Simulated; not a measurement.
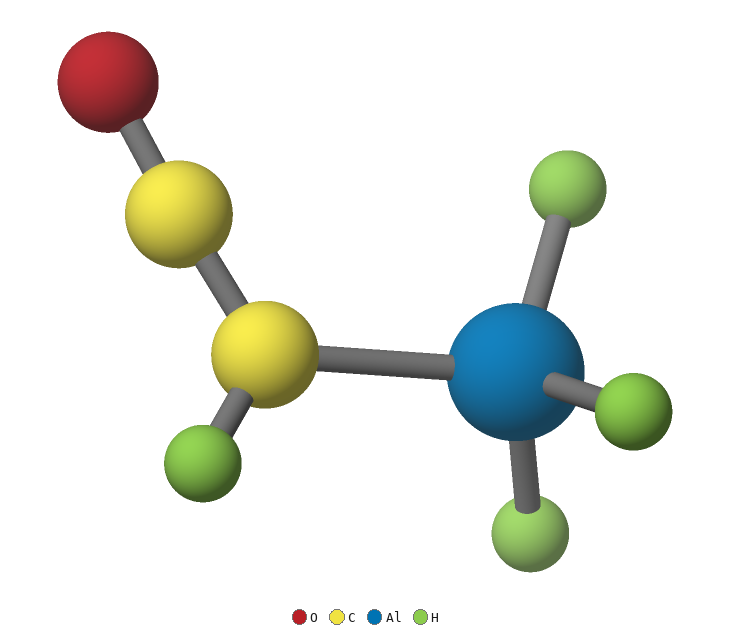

The picture shows a molecular structure as a ball-and-stick model. Every bond is drawn as one stick, whatever its order.

Charge −1, singlet. The geometry was computed by an optimisation with PBE0-D4/def2-TZVPD. No frequency run is at hand to confirm it as a minimum.

> Count the atoms of each element.

C₂H₄AlO⁻, 8 atoms: 2 carbon, 4 hydrogen, 1 aluminium and 1 oxygen.

> How many bonds of each kind are drawn?

3 Al–H, 1 C–O, 1 C–C, 1 C–Al, 1 C–H. Sticks follow a distance rule.

Time and hardware: the PBE0-D4/def2-TZVPD run behind this (8 atoms in its input) took 27 s (wall time) on 2 threads of Arm Neoverse V2. The host was shared with other jobs. The program was a development build.
